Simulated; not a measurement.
**GeH4···H2O···NH3: density, localisation and related maps**

Input file:

```
crystal:
  periodic: [false, false, false]
  atoms:
    - {symbol: Ge, position_ang: [-0.997700, 0.444502, -1.813196]}
    - {symbol: H, position_ang: [0.355106, -0.260876, -1.645199]}
    - {symbol: H, position_ang: [-2.147159, -0.563073, -1.823981]}
    - {symbol: H, position_ang: [-1.186718, 1.496859, -0.713206]}
    - {symbol: H, position_ang: [-0.971664, 1.183503, -3.168908]}
    - {symbol: H, position_ang: [-0.116932, -0.703541, 1.205710]}
    - {symbol: O, position_ang: [-0.983347, -1.062189, 0.926744]}
    - {symbol: H, position_ang: [1.917758, 0.113538, 0.427361]}
    - {symbol: N, position_ang: [1.654383, -0.042100, 1.393542]}
    - {symbol: H, position_ang: [-1.622895, -0.703385, 1.544225]}
    - {symbol: H, position_ang: [2.292918, -0.729317, 1.774974]}
    - {symbol: H, position_ang: [1.806251, 0.826078, 1.891935]}
basis:
  gaussian: {orbitals: def2-TZVPP}
hamiltonian: {xc: pbe0, dispersion: d4}
output: {orbitals: {seedname: orbitals}}
```

Launched as:

```sh
dft run in.yaml --threads 4 --pin off --events-out ev --progress --plain --max-ram 9574MiB
```

The reactant side of a reaction path; geometry: PBE0-D4/def2-TZVP.

Computed with an electronic-structure code, RKS PBE0-D4/def2-TZVPP.

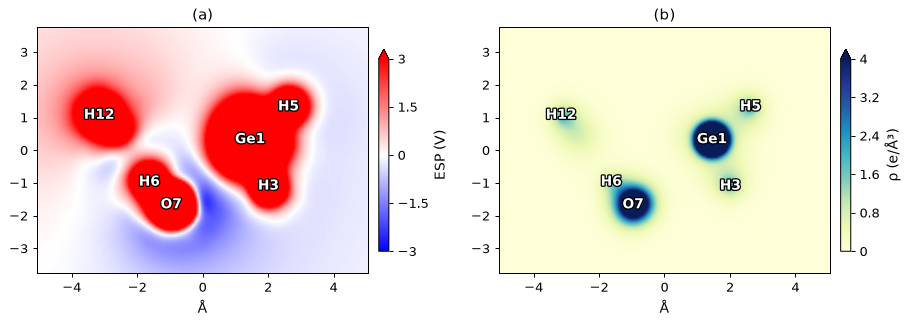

Figure 1. (a) molecular electrostatic potential; (b) electron density on the plane of atoms H3, Ge1 and H5.

What does the map show?

Answer. The plane passes through Ge, H and O nuclei.
O–H (0.98 Å): ρ is about 3.8 e/Å³ halfway.
Ge–H (1.53 Å): ρ is about 1.1 e/Å³ halfway.
Outside the dense part of the complex the potential is most negative (−2.3 V) near O7.

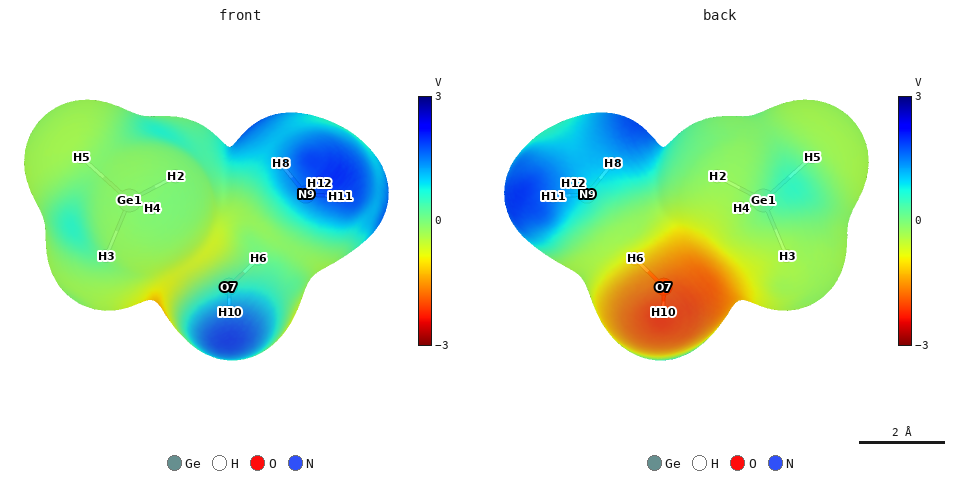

Figure 2. The molecular electrostatic potential painted on the density surface at 0.002 e/bohr³, seen from the front and from behind; the colour scale runs from red (negative) to blue (positive).

Where is the surface potential most negative and most positive?

Answer. The most negative region (about −2.1 V) lies over O7, the most positive (about +2.0 V) over H11 and H12. O7 is a likely acceptor of a hydrogen bond.

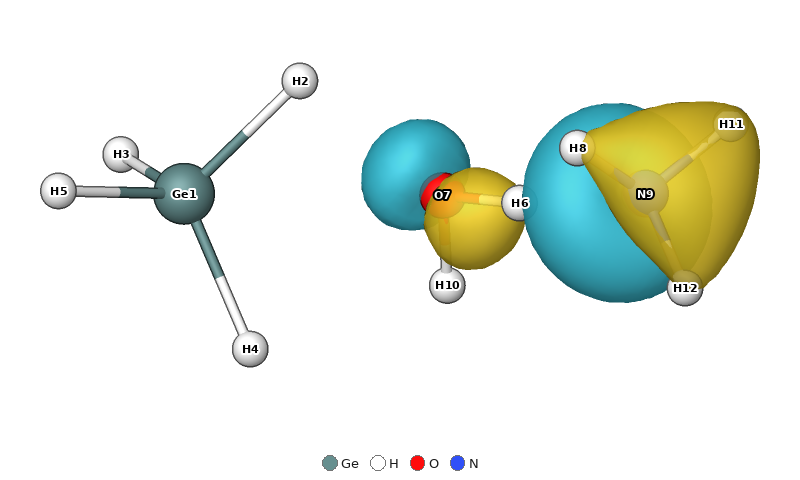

Figure 3. The HOMO−1 at ±0.2 Å⁻³ᐟ² (yellow and cyan are the two phases), seen from one side.

Describe this orbital and give its energy.

Answer. Its weight (Hirshfeld) is mainly on N9 (about 65 %) and O7 (about 15 %). Its energy is −8.43 eV.

Timing: the PBE0-D4/def2-TZVPP run behind this (12 atoms in its input) took 2.2 s (wall time) on 4 threads of Arm Neoverse V1. The host was shared, and the program was a development build.
